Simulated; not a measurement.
**Al32NaN32: single-point calculation (part 1 of 2)**

- system: Al32NaN32 (defect cell, 65 atoms in the cell)
- method: DFT, HSE06, PAW, plane waves (unnamed code)

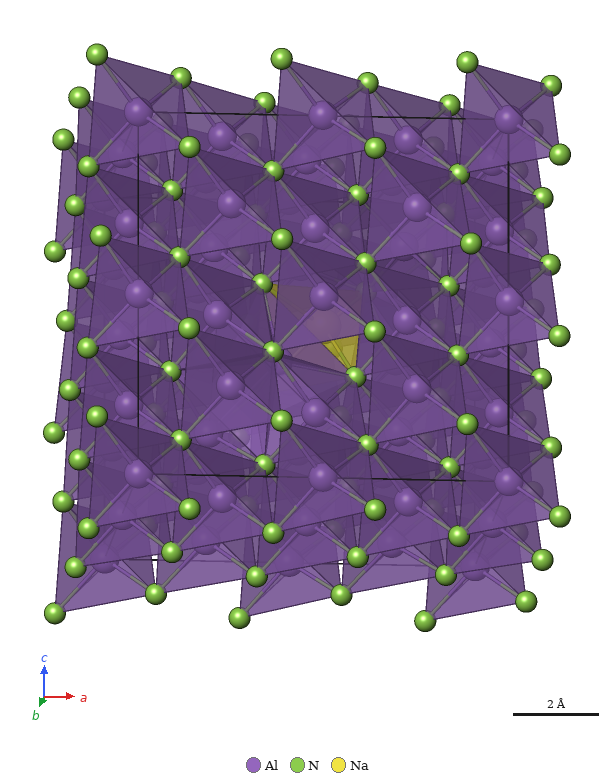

The structure as given in the input (polyhedral view of the cell of the calculation, seen at an oblique angle; polyhedra are completed across the faces of the cell).

### Summary

| quantity | value |
| --- | --- |
| outcome | converged |
| electrons treated | 265 |
| free energy | −31066.2017 eV |
| Fermi energy | 10.770 eV |
| net moment of the cell | 1.00 μB |
| largest force (length of the vector) | 0.349 eV/Å |
| hardware | 8 threads of Arm Neoverse-V2, 14 GiB of memory available, shared host |
| wall time | 3.8 min (CPU time 28 min) |
| peak memory | 2.9 GiB |

### Notes

The program warns: the state was not tested for a lower one. The k-point mesh is coarse for a cell of this size, so the results may not be converged.

### The input
```yaml
crystal:
  lattice:
    - [8.755444, 0.000000, 0.000000]
    - [0.000000, 8.755444, 0.000000]
    - [0.000000, 0.000000, 8.755444]
  atoms:
    - { symbol: Al, position: [0.001059, 0.000376, 0.000466] }
    - { symbol: Al, position: [0.002871, 0.002195, 0.498559] }
    - { symbol: Al, position: [0.002834, 0.498481, 0.002218] }
    - { symbol: Al, position: [0.996926, 0.500500, 0.500599] }
    - { symbol: Al, position: [0.499192, 0.002190, 0.002194] }
    - { symbol: Al, position: [0.501215, 0.996229, 0.500592] }
    - { symbol: Al, position: [0.501186, 0.500493, 0.996309] }
    - { symbol: Al, position: [0.417719, 0.416947, 0.417141], spin: 0.2 }
    - { symbol: Al, position: [0.249397, 0.248716, 0.996327] }
    - { symbol: Al, position: [0.235843, 0.235176, 0.500617] }
    - { symbol: Al, position: [0.251661, 0.751440, 0.997777] }
    - { symbol: Al, position: [0.250445, 0.748031, 0.499524] }
    - { symbol: Al, position: [0.752134, 0.250985, 0.997751] }
    - { symbol: Al, position: [0.748677, 0.249878, 0.499594] }
    - { symbol: Al, position: [0.753510, 0.752793, 0.001351] }
    - { symbol: Al, position: [0.764613, 0.763839, 0.508599], spin: 0.2 }
    - { symbol: Al, position: [0.249412, 0.996342, 0.248794] }
    - { symbol: Al, position: [0.251696, 0.997634, 0.751491] }
    - { symbol: Al, position: [0.235830, 0.500431, 0.235197] }
    - { symbol: Al, position: [0.250526, 0.499576, 0.748091] }
    - { symbol: Al, position: [0.752105, 0.997638, 0.251090] }
    - { symbol: Al, position: [0.753518, 0.001350, 0.752889] }
    - { symbol: Al, position: [0.748711, 0.499536, 0.249868] }
    - { symbol: Al, position: [0.764371, 0.508402, 0.763803] }
    - { symbol: Al, position: [0.996972, 0.248698, 0.248807] }
    - { symbol: Al, position: [0.998345, 0.251009, 0.751505] }
    - { symbol: Al, position: [0.998336, 0.751432, 0.251043] }
    - { symbol: Al, position: [0.002035, 0.752774, 0.752901] }
    - { symbol: Al, position: [0.501198, 0.235181, 0.235209] }
    - { symbol: Al, position: [0.500273, 0.249881, 0.748023] }
    - { symbol: Al, position: [0.500180, 0.748045, 0.249782] }
    - { symbol: Al, position: [0.509157, 0.763785, 0.763923], spin: 0.2 }
    - { symbol: N, position: [0.126383, 0.125687, 0.125748] }
    - { symbol: N, position: [0.122545, 0.121850, 0.630266] }
    - { symbol: N, position: [0.122504, 0.630148, 0.121926] }
    - { symbol: N, position: [0.124203, 0.624875, 0.624923] }
    - { symbol: N, position: [0.630860, 0.121837, 0.121936] }
    - { symbol: N, position: [0.625569, 0.123525, 0.624909] }
    - { symbol: N, position: [0.625593, 0.624870, 0.123549] }
    - { symbol: N, position: [0.676680, 0.675961, 0.676096], spin: 0.2 }
    - { symbol: N, position: [0.374981, 0.374279, 0.121101] }
    - { symbol: N, position: [0.367919, 0.367256, 0.619346] }
    - { symbol: N, position: [0.376225, 0.874620, 0.125315] }
    - { symbol: N, position: [0.377265, 0.872029, 0.626583] }
    - { symbol: N, position: [0.875244, 0.375528, 0.125363] }
    - { symbol: N, position: [0.872770, 0.376580, 0.626603] }
    - { symbol: N, position: [0.877779, 0.877092, 0.127134] }
    - { symbol: N, position: [0.888599, 0.887882, 0.629322] }
    - { symbol: N, position: [0.375019, 0.121072, 0.374418] }
    - { symbol: N, position: [0.376245, 0.125264, 0.874580] }
    - { symbol: N, position: [0.367748, 0.619245, 0.367098] }
    - { symbol: N, position: [0.377273, 0.626562, 0.872211] }
    - { symbol: N, position: [0.875228, 0.125287, 0.375607] }
    - { symbol: N, position: [0.877806, 0.127104, 0.877190] }
    - { symbol: N, position: [0.872770, 0.626555, 0.376669] }
    - { symbol: N, position: [0.888502, 0.629143, 0.887857] }
    - { symbol: N, position: [0.121722, 0.374298, 0.374417] }
    - { symbol: N, position: [0.125962, 0.375547, 0.874616] }
    - { symbol: N, position: [0.125914, 0.874598, 0.375558] }
    - { symbol: N, position: [0.127773, 0.877087, 0.877200] }
    - { symbol: N, position: [0.619950, 0.367240, 0.367244] }
    - { symbol: N, position: [0.627224, 0.376555, 0.872196] }
    - { symbol: N, position: [0.627228, 0.872019, 0.376707] }
    - { symbol: N, position: [0.629916, 0.887852, 0.887905] }
    - { symbol: Na, position: [0.550553, 0.551219, 0.549293], spin: 0.2 }
  symmetry: { detect: false }
kpoints:
  mp_grid: { grid: [1, 1, 1], shift: [0.25, 0.25, 0.25] }
hamiltonian:
  xc: hse06
magnetization:
  spin_polarized: true
scf:
  occupations: { method: fermi_dirac, width: 0.01 }
output:
  forces: true
  eigenvalues: true
  populations: true
  eigenstates: { kpoints: [[0.25, 0.25, 0.25]], e_range: [-6.0, 6.0], localisation: true }
```

Command:
```bash
dft run in.yaml --threads 8 --pin off --max-ram 13300MiB --runs-dir r --events-out ev --progress --plain
```

### The program's output
```
Pseudopotentials: kind: paw
Functional definition: HSE06
  parameter a = 0.25
  parameter omega = 0.11/bohr
  exchange = pbe_x - a*pbe_x_sr(omega) + a*exact_x_sr(omega)
  correlation = pbe_c
Crystal: 65 atoms, lattice volume = 671.173 Å³
Basis set: ecut = 420 eV, 13205 PW (Γ), exchange–correlation on 120×120×120 points (8 copies of the dense FFT grid, shifted against one another)
Bands: 198, of which v1, the nominal top of the filled ones, is band 133 counted from 1 (132 counted from 0)
Symmetry: 1 space group operations
k-points: 1
Non-local potential: Al, projectors of the file, l = 0: 2, l = 1: 2, l = 2: 1
Non-local potential: N, projectors of the file, l = 0: 2, l = 1: 2, l = 2: 1
Non-local potential: Na, projectors of the file, l = 0: 3, l = 1: 2, l = 2: 1
PAW form: soft (Blöchl's): semilocal exchange-correlation on the pseudo side does not see the compensation charge
PAW frozen core: Al, regenerated for the run's functional, and the local potential with it (the file was generated under x = pbe(κ = 0.804, μ = 0.2195149727645171), c = pbe(β = 0.06672455060314922))
PAW frozen core: N, regenerated for the run's functional, and the local potential with it (the file was generated under x = pbe(κ = 0.804, μ = 0.2195149727645171), c = pbe(β = 0.06672455060314922))
PAW frozen core: Na, regenerated for the run's functional, and the local potential with it (the file was generated under x = pbe(κ = 0.804, μ = 0.2195149727645171), c = pbe(β = 0.06672455060314922))
PAW one-centre angular grid: Al, 110 points (default); XC on 64 Gauss nodes
PAW one-centre angular grid: N, 110 points (default); XC on 64 Gauss nodes
PAW one-centre angular grid: Na, 110 points (default); XC on 96 Gauss nodes
Initial density: superposition of atomic densities (chi_scale 0.1, normalization cell, long waves kept (reshape's long-wave potential 0.33 eV rms))
Starting moments: Σ|m| = 1 μB on 5 of 65 sites
Initial wavefunctions: pseudopotential atomic-orbital guess
Functional: x = pbe(κ = 0.804, μ = 0.2195149727645171), c = pbe(β = 0.06672455060314922), warm-up for x = pbe(κ = 0.804, μ = 0.2195149727645171) + 0.25 (exact − pbe) at short range (hse, ω = 0.20786987370883472 Å⁻¹), c = pbe(β = 0.06672455060314922); HSE06 as pw.x's `hse` composes it (authors' and Libxc's form: `xc: wpbeh`)
iter 1 solved again at ethr=5.96e-2 eV; its pass at ethr=1.00e-1 eV (dr2=1.58e2 eV) is discarded
SCF iter   1: F=—  HF=-31098.244325 eV  |F-HF|=—  |Δ(HF+E_count)|=         —  Δρ=6.93e-2 (↑6.85e-2 ↓6.93e-2)  dr2=1.58e2  dr2_m=1.85e-1  M=0.956 μB ∫|m|=1.014 μB  β_m=0.30  ethr=5.96e-2  ⟨swp⟩=2.0  Hψ=2297  notcnv=0
preconditioner: auto → none  [insulator: Δε(μ)=0.076 eV  Ē_g=14.171 eV  σ=0.010 eV  W_gap=0.96  n_scr=146 (ndim 8)  ℏωp=23.0 eV  f_vac=0.000  D(μ)=4.32/eV (n_scr^D=18)]
iter 2 solved again at ethr=5.55e-3 eV; its pass at ethr=5.96e-2 eV (dr2=1.47e1 eV) is discarded
SCF iter   2: F=—  HF=-31054.190866 eV  |F-HF|=—  |Δ(HF+E_count)|=    4.41e1  Δρ=2.33e-2 (↑2.20e-2 ↓2.33e-2)  dr2=1.25e1  dr2_m=6.36e-2  M=1.000 μB ∫|m|=1.030 μB  β_m=0.30  ethr=5.55e-3  ⟨swp⟩=8.5  Hψ=1964  notcnv=0
eigensolver tolerance schedule: the retry pair's looser diagonalisation over-reported the residual by 0.18 of it (diagonalisation noise at 0.20 of the residual, at the tolerance the schedule requests for it); recorded, not acted on — ethr = c·dr2/N_el stays at c = 1.0e-1
SCF iter   3: F=—  HF=-31051.821332 eV  |F-HF|=—  |Δ(HF+E_count)|=    2.37e0  Δρ=1.53e-2 (↑1.49e-2 ↓1.53e-2)  dr2=2.82e0  dr2_m=3.31e-2  M=1.000 μB ∫|m|=1.032 μB  β_m=0.30  ethr=4.71e-3  ⟨swp⟩=4.5  Hψ=846  notcnv=0
SCF iter   4: F=—  HF=-31051.528573 eV  |F-HF|=—  |Δ(HF+E_count)|=   2.93e-1  Δρ=3.61e-3 (↑3.61e-3 ↓3.51e-3)  dr2=1.83e-1  dr2_m=1.65e-2  M=1.000 μB ∫|m|=1.031 μB  β_m=0.30  ethr=1.07e-3  ⟨swp⟩=11.0  Hψ=957  notcnv=0  defer=3
SCF iter   5: F=—  HF=-31051.547273 eV  |F-HF|=—  |Δ(HF+E_count)|=   1.87e-2  Δρ=1.94e-3 (↑1.94e-3 ↓1.39e-3)  dr2=2.32e-2  dr2_m=1.04e-2  M=1.000 μB ∫|m|=1.036 μB  β_m=0.30  ethr=6.92e-5  ⟨swp⟩=8.5  Hψ=1211  notcnv=0  defer=5
SCF iter   6: F=—  HF=-31051.552711 eV  |F-HF|=—  |Δ(HF+E_count)|=   5.44e-3  Δρ=1.12e-3 (↑1.12e-3 ↓9.33e-4)  dr2=2.70e-3  dr2_m=5.34e-3  M=1.000 μB ∫|m|=1.038 μB  β_m=0.30  ethr=8.76e-6  ⟨swp⟩=7.0  Hψ=1048  notcnv=0  defer=3
SCF iter   7: F=—  HF=-31051.557371 eV  |F-HF|=—  |Δ(HF+E_count)|=   4.66e-3  Δρ=7.28e-4 (↑7.20e-4 ↓7.28e-4)  dr2=4.19e-4  dr2_m=2.95e-3  M=1.000 μB ∫|m|=1.042 μB  β_m=0.30  ethr=1.02e-6  ⟨swp⟩=6.0  Hψ=1014  notcnv=0  defer=3
Mixer restart at iter 7: flushing history
spin-set hold released at iteration 7 (site moments contracting): the magnetisation degrees of freedom join the quasi-Newton model from the next iteration; the mixer history was flushed
SCF iter   8: F=—  HF=-31051.559970 eV  |F-HF|=—  |Δ(HF+E_count)|=   2.60e-3  Δρ=5.39e-4 (↑5.39e-4 ↓5.31e-4)  dr2=1.75e-4  dr2_m=1.63e-3  M=1.000 μB ∫|m|=1.046 μB  β_m=0.65  ethr=1.58e-7  ⟨swp⟩=5.0  Hψ=840  notcnv=0  defer=3
SCF iter   9: F=—  HF=-31051.563835 eV  |F-HF|=—  |Δ(HF+E_count)|=   3.86e-3  Δρ=1.20e-4 (↑1.03e-4 ↓1.20e-4)  dr2=5.81e-4  dr2_m=3.02e-5  M=1.000 μB ∫|m|=1.061 μB  β_m=0.51  ethr=6.62e-8  ⟨swp⟩=7.0  Hψ=1402  notcnv=0  defer=4
SCF iter  10: F=-31051.563760 eV  HF=-31051.563753 eV  |F-HF|=7.51e-6  |Δ(HF+E_count)|=   8.26e-5  Δρ=5.54e-5 (↑5.27e-5 ↓5.54e-5)  dr2=2.27e-5  dr2_m=1.50e-5  M=1.000 μB ∫|m|=1.062 μB  ethr=6.62e-8  ⟨swp⟩=6.0  Hψ=913  notcnv=0  defer=2
SCF 1 stopped early in 10 iterations: F = -31051.563760 eV  dr2 = 2.27e-5
  greatest PAW one-centre occupation: 1.002 electrons in one spin orbital (limit 2), on the Na atom at site 64 (counted from 0), in its partial waves of l = 1
Initial density: handed on by an earlier stage of this run
Starting moments: Σ|m| = 1 μB on 5 of 65 sites; this step starts from the density that it was given
Initial wavefunctions: those handed on with the density
Functional: x = pbe(κ = 0.804, μ = 0.2195149727645171) + 0.25 (exact − pbe) at short range (hse, ω = 0.20786987370883472 Å⁻¹), c = pbe(β = 0.06672455060314922); HSE06 as pw.x's `hse` composes it (authors' and Libxc's form: `xc: wpbeh`)
Exchange kernel: α = 0.2500, screened, ω = 0.2079 Å⁻¹, Wigner–Seitz truncation, v(0) = 833.9805 eV·Å³, q-mesh 1×1×1, nearest image of the exchange supercell L = 8.76 Å, pair-density grid 45×45×45, without the augmentation charges, whose exchange is taken in its separable form (sized by the pseudopotential files, 60×60×60 at the most)
Frozen-core exchange: fock
SCF iter   1: F=—  HF=-31066.170432 eV  |F-HF|=—  |Δ(HF+E_count)|=         —  Δρ=3.28e-3 (↑3.28e-3 ↓3.23e-3)  dr2=1.51e-1  dr2_m=9.63e-4  M=1.000 μB ∫|m|=1.084 μB  β_m=0.30  ethr=8.56e-8  ⟨swp⟩=15.0  Hψ=2835  notcnv=0
preconditioner: auto → none  [insulator: Δε(μ)=1.002 eV  Ē_g=15.126 eV  σ=0.010 eV  W_gap=1.00  n_scr=146 (ndim 8)  ℏωp=23.0 eV  f_vac=0.000  D(μ)=0.00/eV (n_scr^D=0)]
SCF iter   2: F=—  HF=-31066.236026 eV  |F-HF|=—  |Δ(HF+E_count)|=   6.56e-2  Δρ=2.52e-3 (↑2.52e-3 ↓2.44e-3)  dr2=8.36e-2  dr2_m=1.17e-3  M=1.000 μB ∫|m|=1.086 μB  β_m=0.56  ethr=8.56e-8  ⟨swp⟩=9.0  Hψ=1690  notcnv=0
SCF iter   3: F=—  HF=-31066.203899 eV  |F-HF|=—  |Δ(HF+E_count)|=   3.21e-2  Δρ=4.33e-4 (↑4.12e-4 ↓4.33e-4)  dr2=8.81e-3  dr2_m=4.12e-5  M=1.000 μB ∫|m|=1.085 μB  β_m=0.57  ethr=8.56e-8  ⟨swp⟩=6.5  Hψ=1812  notcnv=0  defer=6
SCF iter   4: F=—  HF=-31066.202900 eV  |F-HF|=—  |Δ(HF+E_count)|=   9.99e-4  Δρ=2.09e-4 (↑2.09e-4 ↓1.61e-4)  dr2=2.51e-3  dr2_m=4.39e-5  M=1.000 μB ∫|m|=1.084 μB  β_m=0.50  ethr=8.56e-8  ⟨swp⟩=6.0  Hψ=1587  notcnv=0
SCF iter   5: F=—  HF=-31066.202243 eV  |F-HF|=—  |Δ(HF+E_count)|=   6.57e-4  Δρ=6.85e-5 (↑6.85e-5 ↓6.20e-5)  dr2=1.51e-4  dr2_m=6.89e-6  M=1.000 μB ∫|m|=1.084 μB  β_m=0.48  ethr=8.56e-8  ⟨swp⟩=5.0  Hψ=1098  notcnv=0
SCF iter   6: F=-31066.202190 eV  HF=-31066.202208 eV  |F-HF|=1.82e-5  |Δ(HF+E_count)|=   3.46e-5  Δρ=3.72e-5 (↑3.72e-5 ↓3.41e-5)  dr2=2.85e-5  dr2_m=2.48e-6  M=1.000 μB ∫|m|=1.083 μB  ethr=5.23e-8  ⟨swp⟩=3.5  Hψ=694  notcnv=0  defer=6
SCF 2 stopped early in 6 iterations: F = -31066.202190 eV  dr2 = 2.85e-5
  Residual-converged pass: ⟨swp⟩=4.0  Hψ=929  notcnv=0  max |occ|·‖R‖ = 6.3e-6 eV (tolerance 6.7e-6 eV)  dr2=2.73e-5  dr2_m=2.54e-6  dr2_onsite=1.86e-6  max |Δocc| = 0.0e0
hybrid outer 1: dexx = +1.085e-1 eV, tail = 1.15e-4 eV
SCF iter   1: F=—  HF=-31066.201738 eV  |F-HF|=—  |Δ(HF+E_count)|=         —  Δρ=1.69e-5 (↑1.46e-5 ↓1.69e-5)  dr2=6.05e-6  dr2_m=4.00e-7  M=1.000 μB ∫|m|=1.083 μB  β_m=0.30  ethr=2.18e-7  ⟨swp⟩=9.0  Hψ=1032  notcnv=0
preconditioner: auto → none  [insulator: Δε(μ)=1.098 eV  Ē_g=15.132 eV  σ=0.010 eV  W_gap=1.00  n_scr=146 (ndim 8)  ℏωp=23.0 eV  f_vac=0.000  D(μ)=0.00/eV (n_scr^D=0)]
SCF iter   2: F=—  HF=-31066.201740 eV  |F-HF|=—  |Δ(HF+E_count)|=   1.97e-6  Δρ=1.32e-5 (↑1.03e-5 ↓1.32e-5)  dr2=2.37e-6  dr2_m=2.26e-7  M=1.000 μB ∫|m|=1.083 μB  β_m=0.39  ethr=2.15e-9  ⟨swp⟩=5.0  Hψ=934  notcnv=0  defer=4
SCF iter   3: F=—  HF=-31066.201740 eV  |F-HF|=—  |Δ(HF+E_count)|=   1.21e-7  Δρ=6.49e-6 (↑5.82e-6 ↓6.49e-6)  dr2=2.67e-7  dr2_m=1.15e-7  M=1.000 μB ∫|m|=1.083 μB  β_m=0.45  ethr=8.73e-10  ⟨swp⟩=8.0  Hψ=803  notcnv=0
SCF iter   4: F=—  HF=-31066.201740 eV  |F-HF|=—  |Δ(HF+E_count)|=   2.25e-7  Δρ=3.78e-6 (↑3.78e-6 ↓3.69e-6)  dr2=5.34e-8  dr2_m=5.20e-8  M=1.000 μB ∫|m|=1.083 μB  β_m=0.60  ethr=9.58e-11  ⟨swp⟩=8.0  Hψ=1144  notcnv=0
SCF iter   5: F=—  HF=-31066.201740 eV  |F-HF|=—  |Δ(HF+E_count)|=   1.27e-7  Δρ=1.64e-6 (↑1.64e-6 ↓1.44e-6)  dr2=4.27e-8  dr2_m=1.06e-8  M=1.000 μB ∫|m|=1.083 μB  β_m=0.57  ethr=1.88e-11  ⟨swp⟩=8.5  Hψ=1050  notcnv=0  defer=3
SCF iter   6: F=—  HF=-31066.201740 eV  |F-HF|=—  |Δ(HF+E_count)|=   1.23e-8  Δρ=6.16e-7 (↑6.16e-7 ↓4.30e-7)  dr2=2.31e-9  dr2_m=1.00e-9  M=1.000 μB ∫|m|=1.083 μB  β_m=0.62  ethr=1.51e-11  ⟨swp⟩=6.0  Hψ=855  notcnv=0  defer=7
SCF iter   7: F=—  HF=-31066.201740 eV  |F-HF|=—  |Δ(HF+E_count)|=   1.27e-9  Δρ=2.40e-7 (↑2.00e-7 ↓2.40e-7)  dr2=4.68e-10  dr2_m=1.75e-10  M=1.000 μB ∫|m|=1.083 μB  β_m=0.66  ethr=3.61e-12 (applied; sched 1.00e-12)  ⟨swp⟩=4.5  Hψ=675  notcnv=0
SCF iter   8: F=-31066.201740 eV  HF=-31066.201740 eV  |F-HF|=1.06e-10  |Δ(HF+E_count)|=  2.84e-10  Δρ=8.53e-8 (↑8.53e-8 ↓7.20e-8)  dr2=1.47e-10  dr2_m=1.92e-11  M=1.000 μB ∫|m|=1.083 μB  ethr=3.57e-12 (applied; sched 1.00e-12)  ⟨swp⟩=6.0  Hψ=672  notcnv=0
SCF 3 converged in 8 iterations: F = -31066.201740 eV  dr2 = 1.47e-10
  Residual-converged pass: ⟨swp⟩=3.0  Hψ=840  notcnv=0  max |occ|·‖R‖ = 1.8e-7 eV (tolerance 2.7e-7 eV)  dr2=1.85e-10  dr2_m=2.75e-11  dr2_onsite=9.27e-12  max |Δocc| = 0.0e0
```
